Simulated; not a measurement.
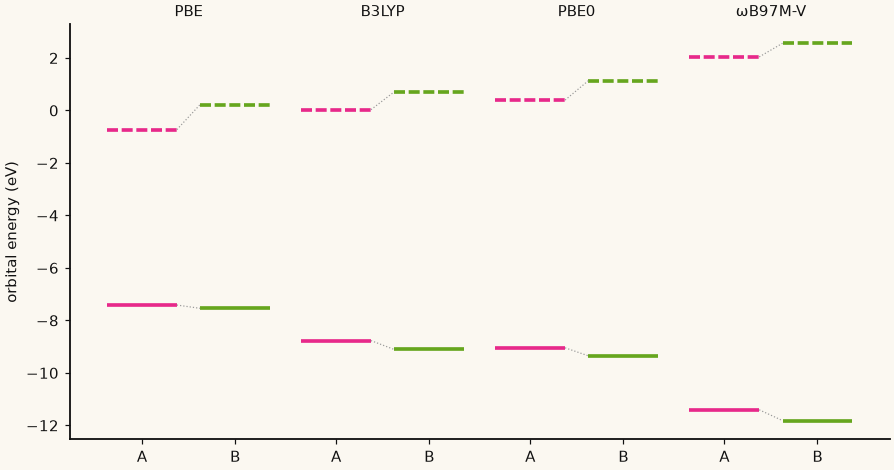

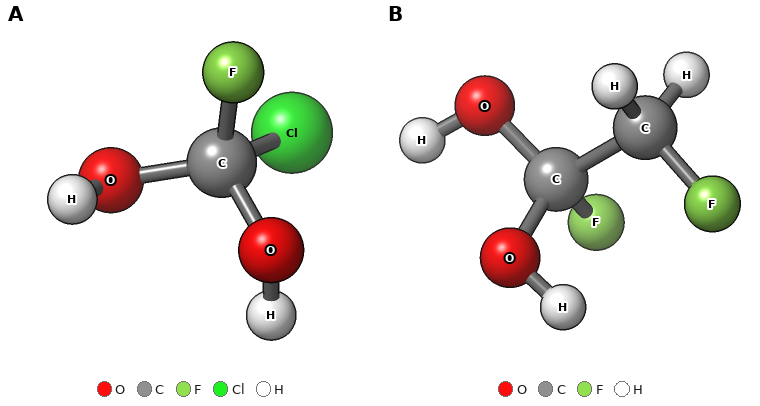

One change: A, CH₂ClFO₂ (SMILES OC(O)(F)Cl), becomes B, C₂H₄F₂O₂ (SMILES OC(O)(F)CF). Cl on C is replaced by CH₂F (bound through C). HOMO (solid) and LUMO (dashed) computed in def2-TZVPP at PBE0-D4/def2-TZVP geometries, both minima by their frequencies, gas phase. Empty levels above zero depend strongly on the basis.

What does the change do to HOMO and LUMO?

PBE: the HOMO falls by 0.13 eV, the LUMO rises by 0.96 eV, and the separation goes from 6.68 to 7.77 eV. B3LYP: the HOMO falls by 0.34 eV, the LUMO rises by 0.68 eV, and the separation goes from 8.80 to 9.82 eV. PBE0: the HOMO falls by 0.31 eV, the LUMO rises by 0.74 eV, and the separation goes from 9.44 to 10.49 eV. ωB97M-V: the HOMO falls by 0.41 eV, the LUMO rises by 0.52 eV, and the separation goes from 13.45 to 14.38 eV.

Do the functionals agree on the effect?

They agree on the direction for both levels; the HOMO shift lies between −0.41 and −0.13 eV and the LUMO shift between 0.52 and 0.96 eV, while the separations themselves differ by up to 6.8 eV between functionals.

Caveats: one conformer of each flexible molecule.
